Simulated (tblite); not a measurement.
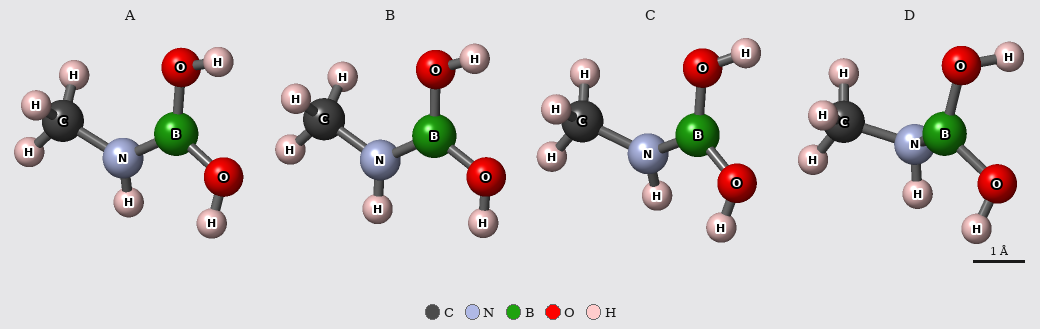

4 geometries from one relaxation of CH$_{6}$BNO$_{2}$, in shuffled order. A ball-and-stick model, seen at a tilt.

These are results of GFN2-xTB geometry optimisation, gas phase (tblite), not measurements. 

**Order the frames from highest to lowest energy.**

D, C, A, B. They are steps 0, 9, 23, 66, at +165.5 kJ/mol, +29.9 kJ/mol, +7.02 kJ/mol relative to the last. After 66 geometry steps the energy has fallen by 165.5 kJ/mol. The largest moves after the best rigid fit, 0.67 Å, are those of H atoms. Largest moves by element: H 0.67 Å, N 0.59 Å, O 0.32 Å, B 0.28 Å, C 0.05 Å. Near-neighbour distances that change, for instance: B–N 1.527 → 1.410 Å, B–O 1.480 → 1.376 Å, B–O 1.460 → 1.362 Å, H–O 0.995 → 0.956 Å. Among the angles between lasting bonds that change: C–N–B 110.6° → 124.7°, N–B–O 112.6° → 122.3°, B–N–H 112.2° → 120.9°. The run took 0.61 s on 1 thread of Intel(R) Xeon(R) Processor @ 2.50GHz (shared host).
